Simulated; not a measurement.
**Nudged elastic band of BSiNH4O**

The run: nudged elastic band of BSiNH4O. Method and program: RKS PBE0-D4/6-31G.

One setting was made poor on purpose. It belongs to a series of runs on one base structure; here: band between the two ends. Figures and captions count atoms from 1; the log counts them from 0 in places.

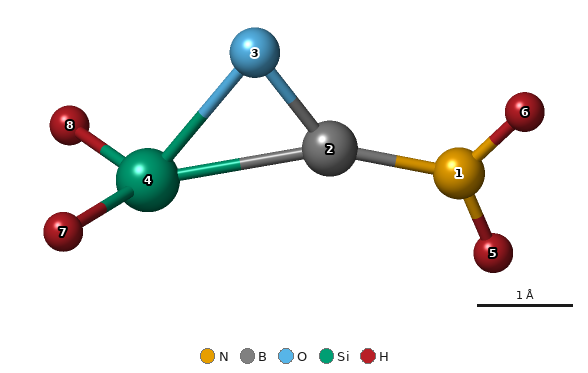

Figure 1. The structure as given in the input (ball-and-stick view, seen at a tilt; atoms are numbered from 1 in the order of the input). Bond lengths as drawn: B–N 1.39 Å, B–O 1.37 Å, B–Si 1.96 Å, H–N 1.01 Å, H–Si 1.50 Å and O–Si 1.89 Å.

The input
```yaml
crystal:
  periodic: [false, false, false]
  atoms:
    - { symbol: "N", position_ang: [-0.566399, 1.593962, -0.435739] }
    - { symbol: B, position_ang: [-0.076633, 0.392402, 0.054099] }
    - { symbol: O, position_ang: [0.438157, -0.064495, 1.242754] }
    - { symbol: Si, position_ang: [0.423944, -1.500019, 0.006909] }
    - { symbol: H, position_ang: [-0.904726, 1.696353, -1.377155] }
    - { symbol: H, position_ang: [-0.605495, 2.425779, 0.134711] }
    - { symbol: H, position_ang: [1.825032, -1.992202, -0.211641] }
    - { symbol: H, position_ang: [-0.44178, -2.608881, 0.530361] }
basis:
  gaussian: { orbitals: "6-31G" }
hamiltonian:
  xc: pbe0
  dispersion: d4
neb:
  order_check: false
  images: 5
  f_tol: 0.05
  max_iterations: 60
  initial_path: idpp
  max_displacement: 0.02
  optimiser: fire
  final_atoms:
    - { symbol: "N", position_ang: [-0.56650231, 1.59359441, -0.43546514] }
    - { symbol: B, position_ang: [-0.07555483, 0.39250059, 0.05482349] }
    - { symbol: O, position_ang: [0.4382403, -0.06443798, 1.24442044] }
    - { symbol: Si, position_ang: [0.42467981, -1.49975506, 0.00728477] }
    - { symbol: H, position_ang: [-0.60819613, 2.42637878, 0.13341999] }
    - { symbol: H, position_ang: [-0.90313285, 1.69467634, -1.37773896] }
    - { symbol: H, position_ang: [1.82550263, -1.99213386, -0.21132423] }
    - { symbol: H, position_ang: [-0.44293662, -2.60792422, 0.52887864] }
```

Run on 1 thread of Arm Neoverse N1, 24 GiB of memory available, shared host.

Run as:
```bash
dft run input.yaml --threads 1 --pin off --max-ram 2048MiB --backend cpu --events-out ev --progress --plain --runs-dir out
```

Log
```
Engine: dft, aarch64-unknown-linux-gnu
Functional definition: PBE0
  parameter a = 0.25
  parameter kappa = 0.804
  parameter beta = 0.06672455060314922
  exchange = (1 - a)*pbe_x(kappa = kappa, mu = beta*pi^2/3) + a*exact_x
  correlation = pbe_c(beta = beta)
646 factors; integrals over basis functions are off by at most 1.8e-4 eV
mean field evaluation 1: about -12139.1542 eV, gradient 6.1e1 eV
mean field evaluation 2: about -12113.7920 eV, gradient 1.2e2 eV
mean field evaluation 4: about -12146.4203 eV, gradient 7.4e0 eV
mean field evaluation 8: about -12146.5827 eV, gradient 5.6e-2 eV
mean field -12146.58268951 eV, -446.3786805900 hartree, gradient 6.5e-5 eV, S^2 0.000000; 0 other end points of the search recorded, 0 dependent functions left out
the calculation of the forces begins
reference -12146.58271371 eV, -446.3786814794 hartree; 19, 19 occupied and 29, 29 virtual orbitals, 646 factors
646 factors; integrals over basis functions are off by at most 1.8e-4 eV
mean field evaluation 16: about -12139.1521 eV, gradient 6.1e1 eV
mean field -12146.58269117 eV, -446.3786806510 hartree, gradient 6.5e-5 eV, S^2 0.000000; 0 other end points of the search recorded, 0 dependent functions left out
[... from here on the field's lines of each further geometry are left out, up to the last ...]
NEB iter   1: max|band force component| = 1.122e0 eV/Å  barrier→ = 0.7709 eV  barrier← = 0.7709 eV  Δτ_max = 0.0178 Å  (172 SCF iters)
NEB iter   2: max|band force component| = 8.744e-1 eV/Å  barrier→ = 0.7502 eV  barrier← = 0.7502 eV  Δτ_max = 0.0033 Å  (155 SCF iters)
NEB iter   3: max|band force component| = 6.106e-1 eV/Å  barrier→ = 0.7437 eV  barrier← = 0.7437 eV  Δτ_max = 0.0054 Å  (119 SCF iters)
NEB iter   4: max|band force component| = 3.392e-1 eV/Å  barrier→ = 0.7374 eV  barrier← = 0.7374 eV  CI = image 3  Δτ_max = 0.0065 Å  (121 SCF iters)
NEB iter   5: max|band force component| = 6.261e-1 eV/Å  barrier→ = 0.7338 eV  barrier← = 0.7338 eV  CI = image 3  Δτ_max = 0.0072 Å  (122 SCF iters)
NEB iter   6: max|band force component| = 6.724e-1 eV/Å  barrier→ = 0.7281 eV  barrier← = 0.7281 eV  CI = image 3  Δτ_max = 0.0083 Å  (122 SCF iters)
NEB iter   7: max|band force component| = 4.015e-1 eV/Å  barrier→ = 0.7194 eV  barrier← = 0.7194 eV  CI = image 3  Δτ_max = 0.0093 Å  (129 SCF iters)
NEB iter   8: max|band force component| = 2.512e-1 eV/Å  barrier→ = 0.7125 eV  barrier← = 0.7126 eV  CI = image 3  Δτ_max = 0.0102 Å  (143 SCF iters)
NEB iter   9: max|band force component| = 4.281e-1 eV/Å  barrier→ = 0.7077 eV  barrier← = 0.7077 eV  CI = image 3  Δτ_max = 0.0108 Å  (137 SCF iters)
NEB iter  10: max|band force component| = 2.856e-1 eV/Å  barrier→ = 0.7000 eV  barrier← = 0.7000 eV  CI = image 3  Δτ_max = 0.0119 Å  (135 SCF iters)
NEB iter  11: max|band force component| = 2.542e-1 eV/Å  barrier→ = 0.6935 eV  barrier← = 0.6935 eV  CI = image 3  Δτ_max = 0.0125 Å  (150 SCF iters)
NEB iter  12: max|band force component| = 4.106e-1 eV/Å  barrier→ = 0.6889 eV  barrier← = 0.6889 eV  CI = image 3  Δτ_max = 0.0032 Å  (134 SCF iters)
NEB iter  13: max|band force component| = 1.612e-1 eV/Å  barrier→ = 0.6863 eV  barrier← = 0.6863 eV  CI = image 3  Δτ_max = 0.0039 Å  (119 SCF iters)
NEB iter  14: max|band force component| = 2.869e-1 eV/Å  barrier→ = 0.6859 eV  barrier← = 0.6859 eV  CI = image 3  Δτ_max = 0.0007 Å  (120 SCF iters)
NEB iter  15: max|band force component| = 2.359e-1 eV/Å  barrier→ = 0.6852 eV  barrier← = 0.6852 eV  CI = image 3  Δτ_max = 0.0013 Å  (108 SCF iters)
NEB iter  16: max|band force component| = 1.566e-1 eV/Å  barrier→ = 0.6843 eV  barrier← = 0.6843 eV  CI = image 3  Δτ_max = 0.0016 Å  (110 SCF iters)
NEB iter  17: max|band force component| = 1.205e-1 eV/Å  barrier→ = 0.6837 eV  barrier← = 0.6837 eV  CI = image 3  Δτ_max = 0.0016 Å  (113 SCF iters)
NEB iter  18: max|band force component| = 2.236e-1 eV/Å  barrier→ = 0.6835 eV  barrier← = 0.6835 eV  CI = image 3  Δτ_max = 0.0004 Å  (112 SCF iters)
NEB iter  19: max|band force component| = 1.867e-1 eV/Å  barrier→ = 0.6832 eV  barrier← = 0.6832 eV  CI = image 3  Δτ_max = 0.0008 Å  (97 SCF iters)
NEB iter  20: max|band force component| = 1.224e-1 eV/Å  barrier→ = 0.6828 eV  barrier← = 0.6828 eV  CI = image 3  Δτ_max = 0.0010 Å  (112 SCF iters)
NEB iter  21: max|band force component| = 1.021e-1 eV/Å  barrier→ = 0.6825 eV  barrier← = 0.6825 eV  CI = image 3  Δτ_max = 0.0012 Å  (110 SCF iters)
NEB iter  22: max|band force component| = 1.286e-1 eV/Å  barrier→ = 0.6821 eV  barrier← = 0.6821 eV  CI = image 3  Δτ_max = 0.0012 Å  (109 SCF iters)
NEB iter  23: max|band force component| = 1.367e-1 eV/Å  barrier→ = 0.6817 eV  barrier← = 0.6817 eV  CI = image 3  Δτ_max = 0.0014 Å  (102 SCF iters)
NEB iter  24: max|band force component| = 1.235e-1 eV/Å  barrier→ = 0.6811 eV  barrier← = 0.6811 eV  CI = image 3  Δτ_max = 0.0017 Å  (101 SCF iters)
NEB iter  25: max|band force component| = 8.802e-2 eV/Å  barrier→ = 0.6803 eV  barrier← = 0.6803 eV  CI = image 3  Δτ_max = 0.0021 Å  (108 SCF iters)
NEB iter  26: max|band force component| = 9.275e-2 eV/Å  barrier→ = 0.6796 eV  barrier← = 0.6796 eV  CI = image 3  Δτ_max = 0.0024 Å  (113 SCF iters)
NEB iter  27: max|band force component| = 1.404e-1 eV/Å  barrier→ = 0.6788 eV  barrier← = 0.6788 eV  CI = image 3  Δτ_max = 0.0029 Å  (115 SCF iters)
NEB iter  28: max|band force component| = 1.128e-1 eV/Å  barrier→ = 0.6779 eV  barrier← = 0.6779 eV  CI = image 3  Δτ_max = 0.0036 Å  (114 SCF iters)
NEB iter  29: max|band force component| = 7.918e-2 eV/Å  barrier→ = 0.6769 eV  barrier← = 0.6769 eV  CI = image 3  Δτ_max = 0.0041 Å  (117 SCF iters)
NEB iter  30: max|band force component| = 1.260e-1 eV/Å  barrier→ = 0.6760 eV  barrier← = 0.6760 eV  CI = image 3  Δτ_max = 0.0045 Å  (115 SCF iters)
NEB iter  31: max|band force component| = 5.435e-2 eV/Å  barrier→ = 0.6751 eV  barrier← = 0.6751 eV  CI = image 3  Δτ_max = 0.0052 Å  (115 SCF iters)
NEB iter  32: max|band force component| = 9.486e-2 eV/Å  barrier→ = 0.6744 eV  barrier← = 0.6744 eV  CI = image 3  Δτ_max = 0.0058 Å  (121 SCF iters)
the calculation of the forces begins
reference -12146.44522356 eV, -446.3736288097 hartree; 19, 19 occupied and 29, 29 virtual orbitals, 646 factors
646 factors; integrals over basis functions are off by at most 1.8e-4 eV
mean field -12145.90929411 eV, -446.3539337654 hartree, gradient 1.6e-5 eV, S^2 0.000000; 1 other end points of the search recorded, 0 dependent functions left out
the calculation of the forces begins
reference -12145.90931797 eV, -446.3539346425 hartree; 19, 19 occupied and 29, 29 virtual orbitals, 646 factors
NEB iter  33: max|band force component| = 3.887e-2 eV/Å  barrier→ = 0.6738 eV  barrier← = 0.6738 eV  CI = image 3  Δτ_max = 0.0000 Å  (252 SCF iters)
```

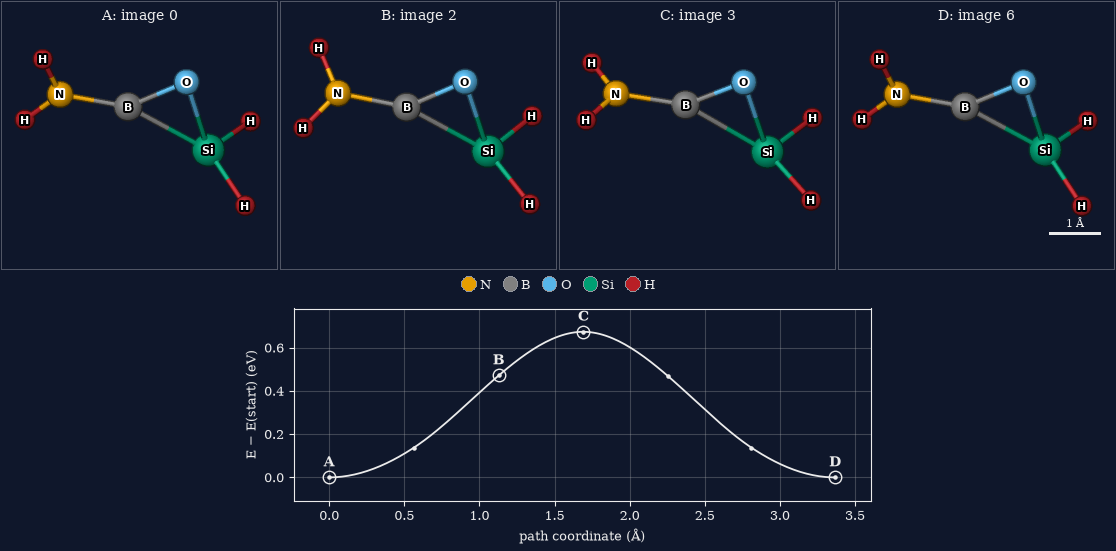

Figure 2. Images of the last band (counted from 0; ball-and-stick, seen at a tilt) above the energy along the path; the line is a cubic interpolation that uses the forces. The highest image is number 3, 0.674 eV above the start and 0.674 eV above the end (the climbing image); start and end have the same energy. The path is 3.37 Å long. The band converged in 33 iterations.

```
Total energy: -12146.02147161 eV, -446.3580562126 hartree
Atom 0 at    -0.611616     1.630814    -0.438418 Å, force     0.008743     0.003388    -0.011762 eV/Å
Atom 1 at    -0.180780     0.406099     0.104661 Å, force     0.009077     0.023397     0.020550 eV/Å
Atom 2 at     0.018249    -0.200952     1.277114 Å, force     0.002262     0.007995     0.010114 eV/Å
Atom 3 at     0.580327    -1.490965    -0.068859 Å, force     0.010219    -0.015154    -0.015725 eV/Å
Atom 4 at    -1.558795     1.790042    -0.739602 Å, force    -0.007749    -0.008149     0.002190 eV/Å
Atom 5 at     0.041148     2.360568    -0.674738 Å, force    -0.017990     0.012754    -0.007150 eV/Å
Atom 6 at     2.017006    -1.812281     0.263026 Å, force     0.013493    -0.014573     0.011782 eV/Å
Atom 7 at    -0.213440    -2.740426     0.221115 Å, force    -0.018055    -0.009659    -0.010000 eV/Å
Dipole moment:    -0.106708     0.329915    -0.499604 e Å
this run last wrote the band of iteration 33 to [file]
```

The last band as extended XYZ (Å, eV, eV/Å)
```
8
Properties=species:S:1:pos:R:3:forces:R:3 image=0 energy=-12146.69526
N    -0.5664    1.5940   -0.4357    0.0037   0.0003   0.0063
B    -0.0766    0.3924    0.0541   -0.0032  -0.0057  -0.0087
O     0.4382   -0.0645    1.2428    0.0040  -0.0017   0.0094
Si    0.4239   -1.5000    0.0069    0.0017  -0.0064   0.0015
H    -0.9047    1.6964   -1.3772   -0.0004   0.0010  -0.0039
H    -0.6055    2.4258    0.1347   -0.0036   0.0069  -0.0021
H     1.8250   -1.9922   -0.2116   -0.0026   0.0031  -0.0016
H    -0.4418   -2.6089    0.5304    0.0005   0.0026  -0.0009
8
Properties=species:S:1:pos:R:3:forces:R:3 image=1 energy=-12146.55728
N    -0.5832    1.5965   -0.4459    0.0252  -0.0028  -0.0076
B    -0.1565    0.3746    0.0649   -0.0002  -0.0126  -0.0048
O     0.3395   -0.0860    1.2532    0.1074   0.0404  -0.0117
Si    0.4444   -1.5053   -0.0053   -0.0339   0.0046   0.0421
H    -1.1917    1.6819   -1.2409    0.1865  -0.0589  -0.2066
H    -0.2865    2.4715   -0.0420   -0.2139   0.0234   0.2290
H     1.8959   -1.8945   -0.0500   -0.0337  -0.0213  -0.1448
H    -0.3699   -2.6959    0.4103   -0.0376   0.0272   0.1043
8
Properties=species:S:1:pos:R:3:forces:R:3 image=2 energy=-12146.22322
N    -0.6024    1.6132   -0.4425    0.0090  -0.0154  -0.0228
B    -0.1948    0.3821    0.0882   -0.0322  -0.0212   0.0004
O     0.1988   -0.1363    1.2702    0.1981   0.0813   0.0005
Si    0.4970   -1.5067   -0.0463   -0.0703  -0.0163   0.0315
H    -1.4215    1.7197   -1.0145    0.1292  -0.1141  -0.3245
H    -0.0577    2.4524   -0.3263   -0.1470   0.1058   0.3518
H     1.9595   -1.8409    0.1127   -0.0315  -0.0140  -0.1497
H    -0.2868   -2.7408    0.3028   -0.0552  -0.0061   0.1129
8
Properties=species:S:1:pos:R:3:forces:R:3 image=3 energy=-12146.02145
N    -0.6116    1.6308   -0.4384    0.0087   0.0034  -0.0118
B    -0.1808    0.4061    0.1047    0.0091   0.0234   0.0205
O     0.0182   -0.2010    1.2771    0.0023   0.0080   0.0101
Si    0.5803   -1.4910   -0.0689    0.0102  -0.0152  -0.0157
H    -1.5588    1.7900   -0.7396   -0.0077  -0.0081   0.0022
H     0.0411    2.3606   -0.6747   -0.0180   0.0128  -0.0072
H     2.0170   -1.8123    0.2630    0.0135  -0.0146   0.0118
H    -0.2134   -2.7404    0.2211   -0.0181  -0.0097  -0.0100
8
Properties=species:S:1:pos:R:3:forces:R:3 image=4 energy=-12146.22458
N    -0.6093    1.6008   -0.4740    0.0209  -0.0290  -0.0447
B    -0.1516    0.4025    0.0893    0.0692   0.0211   0.0014
O    -0.1491   -0.2472    1.2716   -0.1928  -0.0672  -0.0108
Si    0.6552   -1.4408   -0.0089    0.0689   0.0349   0.0300
H    -1.5702    1.8991   -0.4393    0.0122   0.1480   0.3684
H    -0.0026    2.1964   -1.0101   -0.0342  -0.1385  -0.3358
H     2.0697   -1.7596    0.3883    0.0336   0.0126   0.1458
H    -0.1499   -2.7083    0.1274    0.0222   0.0180  -0.1543
8
Properties=species:S:1:pos:R:3:forces:R:3 image=5 energy=-12146.55765
N    -0.6176    1.5625   -0.5045   -0.0011  -0.0347  -0.0374
B    -0.1581    0.3807    0.0675    0.0325  -0.0004  -0.0129
O    -0.2616   -0.2758    1.2616   -0.1017  -0.0363  -0.0214
Si    0.7006   -1.3957    0.0586    0.0266   0.0232   0.0366
H    -1.4425    2.0443   -0.1827    0.1325   0.1404   0.2546
H    -0.1556    1.9885   -1.2889   -0.1234  -0.1308  -0.2143
H     2.0984   -1.6777    0.5277   -0.0027   0.0320   0.1321
H    -0.0715   -2.6839    0.0049    0.0372   0.0066  -0.1374
8
Properties=species:S:1:pos:R:3:forces:R:3 image=6 energy=-12146.69526
N    -0.5676    1.5931   -0.4360    0.0039  -0.0018  -0.0029
B    -0.0758    0.3925    0.0547   -0.0029   0.0014   0.0073
O     0.4384   -0.0637    1.2444   -0.0015  -0.0039  -0.0113
Si    0.4256   -1.4995    0.0078   -0.0008   0.0017   0.0061
H    -0.6097    2.4260    0.1326   -0.0001   0.0010   0.0029
H    -0.9043    1.6936   -1.3783   -0.0002  -0.0001  -0.0014
H     1.8268   -1.9910   -0.2108   -0.0006   0.0011  -0.0003
H    -0.4412   -2.6080    0.5298    0.0022   0.0005  -0.0004
```

Results in brief

```json
{"quantity": "outcome", "value": "converged"}
{"quantity": "highest image above the start", "value": "0.674 eV"}
{"quantity": "highest image above the end", "value": "0.674 eV"}
{"quantity": "wall time", "value": "8.3 min"}
{"quantity": "peak memory", "value": "0.11 GiB"}
```

Notes

A deliberately poor setting: step length. Whether the highest image is a saddle point, and of what order, was not checked.
